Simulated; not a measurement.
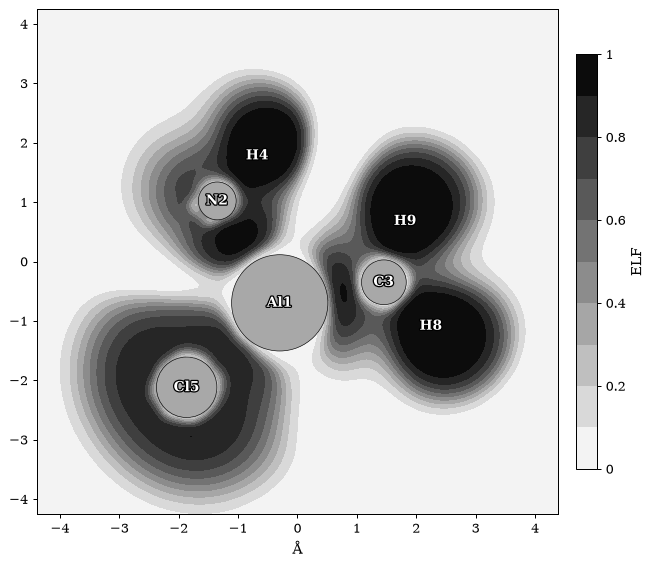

CH$_{5}$AlClN. Electron localisation function on the plane of atoms Al1, C3 and H8. Grey discs cover the atomic cores.

The product side of a reaction path; geometry: PBE0-D4/def2-TZVP.

These are results of an electronic-structure code, RKS PBE0-D4/def2-TZVPP, not measurements.

```xyz
9

Al   -0.7221    0.1076    0.4537
N     0.5947    0.8869   -0.8545
C    -0.2277   -1.5446    0.9224
H     1.3124    0.1827   -1.0061
Cl   -2.0986    1.7056    0.6245
H     0.1755    1.1138   -1.7517
H     1.0434    1.7314   -0.5116
H    -0.7543   -2.1939    1.6129
H     0.6766   -1.9895    0.5105
```

Interpret the plot.

Answer.
- The plane passes through Al, N, C, H and Cl nuclei.
- C–Al (1.79 Å): the ELF peaks at about 0.90 between the atoms (a polar covalent bond).
- Al–N (2.01 Å): the ELF peaks at about 0.95 in the valence shell of N, 0.7 Å from its nucleus, and is about 0.75 at the midpoint.
- Al–Cl (2.12 Å): the ELF peaks at about 0.85 in the valence shell of Cl, 0.9 Å from its nucleus, and is about 0.80 at the midpoint.
- N–H (1.02 Å): the ELF climbs to about 1 towards the hydrogen, as it does in any bond to H; a covalent bond by its length.
- C–H (1.08 Å): the ELF climbs to about 1 towards the hydrogen; a covalent bond by its length.
- The ELF also peaks beside Cl5, away from the bonds: lone-pair regions.

The PBE0-D4/def2-TZVPP run behind this (9 atoms in its input) took 2.2 s on 4 threads of Arm Neoverse V1. The command was `dft run in.yaml --threads 4 --pin off --events-out ev --progress --plain --max-ram 9574MiB`. The host was shared, and the program was a development build.
